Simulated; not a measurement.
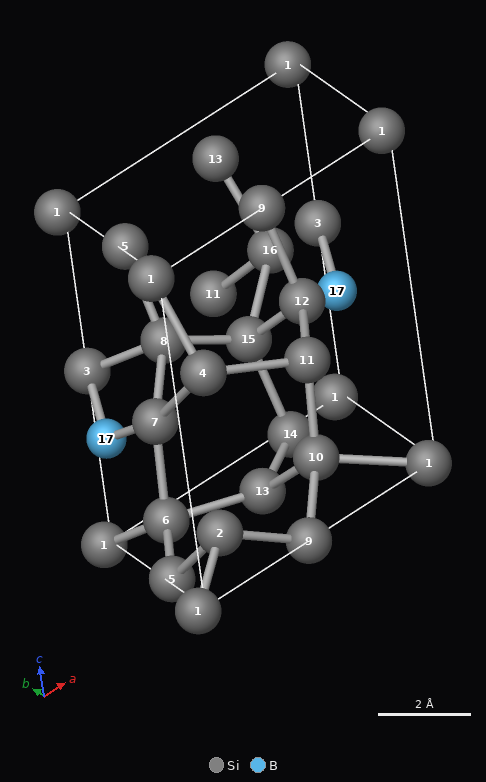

The starting structure (ball-and-stick view of the cell of the calculation, seen slightly off an axis; atoms are numbered from 1 in the order of the input). An atom can appear more than once, as a periodic image.

Si₁₆B: molecular dynamics (part 1 of 2)

Si₁₆B (defect cell, 17 atoms in the cell), computed with DFT PBE, scalar-relativistic, plane waves, PAW, PAW set soft_1, spin-polarised.

One setting was made poor on purpose. It belongs to a series of runs on one base structure; here: dynamics from the last frame of the run before. Figures and captions count atoms from 1; the log counts them from 0 in places.

### The input
```yaml
accuracy: low
crystal:
  lattice:
    - [0.0, 5.43, 5.43]
    - [5.43, 0.0, 5.43]
    - [5.43, 5.43, 0.0]
  atoms:
    - { symbol: Si, position: [-0.02492959, 0.01597974, -0.0027866] }
    - { symbol: Si, position: [0.12377894, 0.07020481, 0.15495174] }
    - { symbol: Si, position: [-0.02159124, -0.06436619, 0.53441768] }
    - { symbol: Si, position: [0.14535084, 0.06189153, 0.62838015] }
    - { symbol: Si, position: [0.04228779, 0.47096493, -0.02681573] }
    - { symbol: Si, position: [0.11264731, 0.64951249, 0.08304718] }
    - { symbol: Si, position: [0.06854538, 0.48326398, 0.43243877] }
    - { symbol: Si, position: [0.17535075, 0.56862799, 0.61160621] }
    - { symbol: Si, position: [0.46866324, 0.05605838, -0.01839965] }
    - { symbol: Si, position: [0.57852594, 0.15844036, 0.16229964] }
    - { symbol: Si, position: [0.53983191, -0.01552612, 0.5072796] }
    - { symbol: Si, position: [0.62111308, 0.18958004, 0.6070076] }
    - { symbol: Si, position: [0.47872079, 0.55130056, 0.02738757] }
    - { symbol: Si, position: [0.66384434, 0.67361652, 0.09113146] }
    - { symbol: Si, position: [0.50609397, 0.54261697, 0.47332621] }
    - { symbol: Si, position: [0.66225224, 0.60132767, 0.66012082] }
    - { symbol: B, position: [-0.0325926, 0.79060119, 0.36485131], spin: 1.0 }
magnetization:
  spin_polarized: true
basis:
  ecutwfc: 420.0
kpoints:
  mp_grid: { grid: [2, 2, 2] }
hamiltonian:
  xc: pbe
  pseudopotentials: { kind: paw, paw: { folder: soft_1 } }
scf:
  occupations: { method: fermi_dirac, width: 0.05 }
  lower_state_search: "off"
  convergence: { dr2_threshold: 0.001 }
  max_iter: 86
md:
  timestep: 1
  n_steps: 30
  ensemble: nvt_langevin
  temperature: 1680.0
  initial_velocities: maxwell_boltzmann
  seed: 777689
  friction: 0.05
```

Machine: 1 thread of Intel Xeon @ 2.50GHz (Skylake/Cascade Lake), 32 GiB of memory available, shared host.

Run as:
```bash
dft run input.yaml --threads 1 --pin off --max-ram 3072MiB --backend cpu --events-out ev --progress --plain --runs-dir out
```

### The program's output
```
Warning: md: disabling space-group detection — thermal motion breaks the input geometry's symmetry, so no spatial operation reduces the k-mesh or symmetrises the density; time reversal is kept, so that k and −k are solved as one point where they differ and the mesh holds both, and exact exchange and, on two spinor components, a DFT+U term hold to it where the run has them: on two components no moment then forms, and a state that bears one, which a typed moment (crystal.atoms[].spin; refused beside efield: under a hybrid functional) reaches, can lie lower, under hf by electronvolts; crystal.symmetry.detect: false (a key that needs symmetry detection or time reversal refuses this as the deck is read) with time_reversal: false beside it drops time reversal too
Warning: scf.convergence.dr2_threshold = 1e-3 eV is looser than this run's default, which is 1e-7 eV or tighter. The error in the forces grows as the threshold's square root, so leave the key out unless less accurate forces are enough
Engine: dft, x86_64-unknown-linux-gnu
Pseudopotentials: kind: paw
Pseudopotential: Si, paw, valence charge 4, recommended cutoff 420 eV (normal), [file]
Pseudopotential: B, paw, valence charge 3, recommended cutoff 420 eV (normal), [file]
Functional definition: PBE
  parameter kappa = 0.804
  parameter beta = 0.06672455060314922
  exchange = pbe_x(kappa = kappa, mu = beta*pi^2/3)
  correlation = pbe_c(beta = beta)
Crystal: 17 atoms, lattice volume = 320.206 Å³
Basis set: ecut = 420 eV, 6231 PW (Γ), exchange–correlation on 108×108×108 points (8 copies of the dense FFT grid, shifted against one another)
Bands: 51, of which v1, the nominal top of the filled ones, is band 34 counted from 1 (33 counted from 0)
Symmetry: 1 space group operations
k-points: 8
Non-local potential: Si, projectors of the file, l = 0: 2, l = 1: 2, l = 2: 1
Non-local potential: B, projectors of the file, l = 0: 2, l = 1: 2, l = 2: 1
PAW form: soft (Blöchl's): semilocal exchange-correlation on the pseudo side does not see the compensation charge
PAW one-centre angular grid: Si, 110 points (default); XC on 64 Gauss nodes
PAW one-centre angular grid: B, 110 points (default); XC on 64 Gauss nodes
Initial density: superposition of atomic densities (chi_scale 0.1, normalization cell)
Starting moments: Σ|m| = 1 μB on 1 of 17 sites
Initial wavefunctions: pseudopotential atomic-orbital guess
Functional: x = pbe(κ = 0.804, μ = 0.2195149727645171), c = pbe(β = 0.06672455060314922)
SCF iter   1: F=—  HF=-10322.931375 eV  |F-HF|=—  |Δ(HF+E_count)|=         —  Δρ=2.49e-2 (↑2.19e-2 ↓2.49e-2)  dr2=9.13e0  dr2_m=6.10e-2  M=0.472 μB ∫|m|=0.542 μB  β_m=0.30  ethr=3.10e-3  ⟨swp⟩=8.5  Hψ=4612  notcnv=0  defer=44
preconditioner: auto → Kerker (q_TF=auto, 2.102 Å⁻¹)  [metal: Δε(μ)=0.067 eV  Ē_g=7.869 eV  σ=0.050 eV  W_gap=0.32  n_scr=58 (ndim 8)  ℏωp=17.0 eV  f_vac=0.000  D(μ)=4.50/eV (n_scr^D=14)]
spin=Collinear: Kerker preconditioning applied to the charge; magnetization (m = ρ↑ − ρ↓) channel mixes plain (no charge-response kernel on spin).
SCF iter   2: F=—  HF=-10322.010681 eV  |F-HF|=—  |Δ(HF+E_count)|=   9.21e-1  Δρ=1.85e-2 (↑1.66e-2 ↓1.85e-2)  dr2=4.74e0  dr2_m=4.25e-2  M=0.334 μB ∫|m|=0.411 μB  β_m=0.30  ethr=3.10e-3  ⟨swp⟩=2.4  Hψ=1057  notcnv=0  defer=82
SCF iter   3: F=—  HF=-10321.011506 eV  |F-HF|=—  |Δ(HF+E_count)|=   9.99e-1  Δρ=6.50e-3 (↑6.50e-3 ↓4.29e-3)  dr2=3.74e-1  dr2_m=3.41e-2  M=0.166 μB ∫|m|=0.273 μB  β_m=0.30  ethr=3.10e-3  ⟨swp⟩=3.3  Hψ=1444  notcnv=0  defer=82
SCF iter   4: F=—  HF=-10320.985025 eV  |F-HF|=—  |Δ(HF+E_count)|=   2.65e-2  Δρ=3.38e-3 (↑3.38e-3 ↓2.86e-3)  dr2=6.06e-2  dr2_m=2.04e-2  M=0.147 μB ∫|m|=0.237 μB  β_m=0.30  ethr=5.57e-4  ⟨swp⟩=2.9  Hψ=1221  notcnv=0  defer=109
SCF iter   5: F=—  HF=-10321.005234 eV  |F-HF|=—  |Δ(HF+E_count)|=   2.02e-2  Δρ=2.53e-3 (↑2.24e-3 ↓2.53e-3)  dr2=1.90e-2  dr2_m=1.28e-2  M=0.123 μB ∫|m|=0.202 μB  β_m=0.30  ethr=9.04e-5  ⟨swp⟩=2.2  Hψ=1207  notcnv=0  defer=109
SCF iter   6: F=—  HF=-10321.023992 eV  |F-HF|=—  |Δ(HF+E_count)|=   1.88e-2  Δρ=1.75e-3 (↑1.64e-3 ↓1.75e-3)  dr2=1.79e-3  dr2_m=8.27e-3  M=0.100 μB ∫|m|=0.169 μB  β_m=0.30  ethr=2.84e-5  ⟨swp⟩=2.4  Hψ=1377  notcnv=0  defer=108
SCF iter   7: F=—  HF=-10321.029916 eV  |F-HF|=—  |Δ(HF+E_count)|=   5.92e-3  Δρ=1.39e-3 (↑1.39e-3 ↓1.35e-3)  dr2=6.40e-4  dr2_m=5.41e-3  M=0.081 μB ∫|m|=0.141 μB  β_m=0.30  ethr=2.67e-6  ⟨swp⟩=2.1  Hψ=1268  notcnv=0  defer=108
Mixer restart at iter 7: flushing history
spin-set hold released at iteration 7 (site moments contracting): the magnetisation degrees of freedom join the quasi-Newton model from the next iteration; the mixer history was flushed
SCF iter   8: F=—  HF=-10321.033898 eV  |F-HF|=—  |Δ(HF+E_count)|=   3.98e-3  Δρ=1.12e-3 (↑1.12e-3 ↓1.09e-3)  dr2=3.69e-4  dr2_m=3.52e-3  M=0.066 μB ∫|m|=0.119 μB  β_m=0.55  ethr=9.55e-7  ⟨swp⟩=4.0  Hψ=2294  notcnv=0
SCF iter   9: F=—  HF=-10321.041274 eV  |F-HF|=—  |Δ(HF+E_count)|=   7.38e-3  Δρ=2.39e-4 (↑2.39e-4 ↓2.35e-4)  dr2=2.35e-5  dr2_m=1.62e-4  M=0.017 μB ∫|m|=0.036 μB  β_m=0.82  ethr=5.51e-7  ⟨swp⟩=5.1  Hψ=2651  notcnv=0
iter 10 did not close the SCF: its close was put off for a magnetic moment that had not settled (scf_convergence_deferred on its scf_iter line)
SCF iter  10: F=-10321.041708 eV  HF=-10321.041701 eV  |F-HF|=6.75e-6  |Δ(HF+E_count)|=   4.27e-4  Δρ=3.65e-5 (↑3.32e-5 ↓3.65e-5)  dr2=3.35e-6  dr2_m=3.31e-6  M=0.003 μB ∫|m|=0.007 μB  β_m=0.91  ethr=3.51e-8  ⟨swp⟩=1.0  Hψ=2815  notcnv=0
iter 11 did not close the SCF: its close was put off for a magnetic moment that had not settled (scf_convergence_deferred on its scf_iter line)
SCF iter  11: F=-10321.041715 eV  HF=-10321.041714 eV  |F-HF|=2.27e-7  |Δ(HF+E_count)|=   1.30e-5  Δρ=8.82e-6 (↑8.31e-6 ↓8.82e-6)  dr2=5.53e-7  dr2_m=1.71e-7  M=0.001 μB ∫|m|=0.002 μB  β_m=0.96  ethr=4.99e-9  ⟨swp⟩=1.0  Hψ=2334  notcnv=0
iter 12 did not close the SCF: its close was put off for a magnetic moment that had not settled (scf_convergence_deferred on its scf_iter line)
SCF iter  12: F=-10321.041715 eV  HF=-10321.041715 eV  |F-HF|=1.26e-8  |Δ(HF+E_count)|=   7.04e-7  Δρ=3.01e-6 (↑3.01e-6 ↓2.35e-6)  dr2=1.15e-7  dr2_m=1.33e-8  M=0.000 μB ∫|m|=0.000 μB  β_m=0.98  ethr=8.25e-10  ⟨swp⟩=1.0  Hψ=2134  notcnv=0
iter 13 did not close the SCF: its close was put off for a magnetic moment that had not settled (scf_convergence_deferred on its scf_iter line)
SCF iter  13: F=-10321.041715 eV  HF=-10321.041715 eV  |F-HF|=2.44e-9  |Δ(HF+E_count)|=   5.57e-8  Δρ=7.81e-7 (↑7.05e-7 ↓7.81e-7)  dr2=8.18e-9  dr2_m=1.08e-9  M=-0.000 μB ∫|m|=0.000 μB  β_m=0.99  ethr=1.71e-10  ⟨swp⟩=1.0  Hψ=2132  notcnv=0
iter 14 did not close the SCF: its close was put off for a magnetic moment that had not settled (scf_convergence_deferred on its scf_iter line)
SCF iter  14: F=-10321.041715 eV  HF=-10321.041715 eV  |F-HF|=2.78e-10  |Δ(HF+E_count)|=   6.36e-9  Δρ=2.38e-7 (↑2.38e-7 ↓2.27e-7)  dr2=5.47e-10  dr2_m=1.23e-10  M=-0.000 μB ∫|m|=0.000 μB  β_m=0.99  ethr=1.22e-11  ⟨swp⟩=1.0  Hψ=2136  notcnv=0
SCF iter  15: F=-10321.041715 eV  HF=-10321.041715 eV  |F-HF|=2.36e-11  |Δ(HF+E_count)|=  6.42e-10  Δρ=6.72e-8 (↑6.72e-8 ↓6.66e-8)  dr2=2.34e-11  dr2_m=1.13e-11  M=-0.000 μB ∫|m|=0.000 μB  ethr=1.00e-12  ⟨swp⟩=1.0  Hψ=2133  notcnv=0
WARN: the starting moments were not kept: the SCF closed with an absolute magnetisation of 1.3e-5 μB, where they sum to 1 μB in size (1 site). That is at most 0.1 of that sum. Measured as dr2_m measures the in/out step, that magnetisation stands 5.6e-12 eV from none, at or under the dr2_threshold of 1.0e-3 eV: it is no larger than a step whose dr2_m would equal this threshold. The system may hold no moment; this SCF shows only that its start led to no more than that. To try another start: raise the starting moments (crystal.atoms[].spin, magnetization.per_species, magnetization.initial_magnetization, or on a non-collinear deck that types none of these the spinor_matrix: blocks that start its atoms; where the total moment is fixed, keep their sum and leave initial_magnetization as it is; typed ones take the place of any that the run laid by itself, positive ones on a crystal's lanthanoids without a Hubbard term where scf.initial_density.shell_occupations: [] is typed) or, if the notice of its spin-set hold's release reads "site moments contracting" or "site moments show no strong build", lengthen the hold (scf.mixing.spin_hold: { on: { confirm: 4 } }). Each may lead to a state that holds a moment. A second SCF, from the converged charge density, with the starting moments and any scf.initial_density.shell_occupations laid on it anew, would have followed, and was not run: the deck does not ask for one (magnetization.retry_lost_moments is false, the default). To let it run, set magnetization.retry_lost_moments: true and run the deck again, where that key's refused combinations let it; where memory then withholds it, that run's warning says so.
SCF 1 converged in 15 iterations: F = -10321.041715 eV  dr2 = 2.34e-11
  greatest PAW one-centre occupation: 0.656 electrons in one spin orbital (limit 2), on the Si atom at site 3 (counted from 0), in its partial waves of l = 0
md step     0: t =     0.00 fs  T =  1581.2 K  F+E_penalty+E_count = -10321.04171519 eV  E_kin = 3.474509 eV  (15 SCF iters)
Initial density: handed on by an earlier stage of this run
Starting moments: Σ|m| = 1 μB on 1 of 17 sites; this step starts from the density that it was given
Initial wavefunctions: those handed on with the density
iter 1 solved again at ethr=1.13e-5 eV; its pass at ethr=3.10e-3 eV (dr2=7.54e-3 eV) is discarded
SCF iter   1: F=—  HF=-10321.077048 eV  |F-HF|=—  |Δ(HF+E_count)|=         —  Δρ=8.05e-4 (↑6.62e-4 ↓8.05e-4)  dr2=9.41e-3  dr2_m=7.31e-5  M=-0.000 μB ∫|m|=0.009 μB  β_m=0.30  ethr=1.13e-5  ⟨swp⟩=4.2  Hψ=3961  notcnv=0
preconditioner: auto → Resta (q_TF=auto, 2.102 Å⁻¹)  ε∞=5.8  [insulator: Δε(μ)=0.191 eV  Ē_g=7.740 eV  σ=0.050 eV  W_gap=0.74  n_scr=58 (ndim 8)  ℏωp=17.0 eV  f_vac=0.000  D(μ)=3.06/eV (n_scr^D=14)  ε∞_Penn≈5.8]
[...]
spin=Collinear: Resta preconditioning applied to the charge; magnetization (m = ρ↑ − ρ↓) channel mixes plain (no charge-response kernel on spin).
the starting moments were not kept: the SCF closed with an absolute magnetisation of 2.8e-5 μB, where they sum to 1 μB in size (1 site). That is at most 0.1 of that sum. Measured as dr2_m measures the in/out step, that magnetisation stands 3.0e-11 eV from none, at or under the dr2_threshold of 1.0e-3 eV: it is no larger than a step whose dr2_m would equal this threshold.
md step     1: t =     1.00 fs  T =  1359.5 K  F+E_penalty+E_count = -10321.07457462 eV  E_kin = 2.987292 eV  (8 SCF iters)
[... from here on the SCF iterations and repeated set-up lines of each step are left out, up to the last step ...]
md step     2: t =     2.00 fs  T =  1360.5 K  F+E_penalty+E_count = -10321.07857188 eV  E_kin = 2.989605 eV  (8 SCF iters)
md step     3: t =     3.00 fs  T =  1277.1 K  F+E_penalty+E_count = -10321.07130495 eV  E_kin = 2.806379 eV  (8 SCF iters)
md step     4: t =     4.00 fs  T =  1122.2 K  F+E_penalty+E_count = -10321.04813835 eV  E_kin = 2.465918 eV  (8 SCF iters)
md step     5: t =     5.00 fs  T =  1282.1 K  F+E_penalty+E_count = -10321.01398246 eV  E_kin = 2.817399 eV  (8 SCF iters)
md step     6: t =     6.00 fs  T =   976.6 K  F+E_penalty+E_count = -10320.98284436 eV  E_kin = 2.145903 eV  (8 SCF iters)
md step     7: t =     7.00 fs  T =  1095.5 K  F+E_penalty+E_count = -10320.96234325 eV  E_kin = 2.407194 eV  (8 SCF iters)
md step     8: t =     8.00 fs  T =  1083.2 K  F+E_penalty+E_count = -10320.94085142 eV  E_kin = 2.380290 eV  (7 SCF iters)
md step     9: t =     9.00 fs  T =  1212.8 K  F+E_penalty+E_count = -10320.93680237 eV  E_kin = 2.665026 eV  (7 SCF iters)
md step    10: t =    10.00 fs  T =  1545.8 K  F+E_penalty+E_count = -10320.95645663 eV  E_kin = 3.396817 eV  (7 SCF iters)
md step    11: t =    11.00 fs  T =  1843.0 K  F+E_penalty+E_count = -10320.97889335 eV  E_kin = 4.049924 eV  (7 SCF iters)
md step    12: t =    12.00 fs  T =  2021.7 K  F+E_penalty+E_count = -10321.00146721 eV  E_kin = 4.442493 eV  (7 SCF iters)
md step    13: t =    13.00 fs  T =  2176.4 K  F+E_penalty+E_count = -10321.02302920 eV  E_kin = 4.782428 eV  (9 SCF iters)
md step    14: t =    14.00 fs  T =  2088.6 K  F+E_penalty+E_count = -10321.04545690 eV  E_kin = 4.589460 eV  (9 SCF iters)
md step    15: t =    15.00 fs  T =  1974.7 K  F+E_penalty+E_count = -10321.07088308 eV  E_kin = 4.339346 eV  (9 SCF iters)
md step    16: t =    16.00 fs  T =  2197.3 K  F+E_penalty+E_count = -10321.09918923 eV  E_kin = 4.828364 eV  (9 SCF iters)
md step    17: t =    17.00 fs  T =  2093.9 K  F+E_penalty+E_count = -10321.12458858 eV  E_kin = 4.601272 eV  (9 SCF iters)
md step    18: t =    18.00 fs  T =  2064.3 K  F+E_penalty+E_count = -10321.12818997 eV  E_kin = 4.536063 eV  (9 SCF iters)
md step    19: t =    19.00 fs  T =  1987.1 K  F+E_penalty+E_count = -10321.11376316 eV  E_kin = 4.366539 eV  (8 SCF iters)
md step    20: t =    20.00 fs  T =  2104.1 K  F+E_penalty+E_count = -10321.09108108 eV  E_kin = 4.623504 eV  (8 SCF iters)
md step    21: t =    21.00 fs  T =  2168.3 K  F+E_penalty+E_count = -10321.04051208 eV  E_kin = 4.764591 eV  (9 SCF iters)
md step    22: t =    22.00 fs  T =  2124.5 K  F+E_penalty+E_count = -10320.95422445 eV  E_kin = 4.668357 eV  (8 SCF iters)
md step    23: t =    23.00 fs  T =  1950.0 K  F+E_penalty+E_count = -10320.84287440 eV  E_kin = 4.285010 eV  (8 SCF iters)
md step    24: t =    24.00 fs  T =  1876.9 K  F+E_penalty+E_count = -10320.73292174 eV  E_kin = 4.124323 eV  (8 SCF iters)
md step    25: t =    25.00 fs  T =  1814.3 K  F+E_penalty+E_count = -10320.64378296 eV  E_kin = 3.986801 eV  (8 SCF iters)
md step    26: t =    26.00 fs  T =  1638.0 K  F+E_penalty+E_count = -10320.54664667 eV  E_kin = 3.599267 eV  (7 SCF iters)
```

Time and hardware: the PBE dynamics run behind this (17 atoms in its input) took 16 min of wall time on one thread of Intel Xeon Platinum 8259CL (Skylake/Cascade Lake). The machine was shared, and the program was a development build.
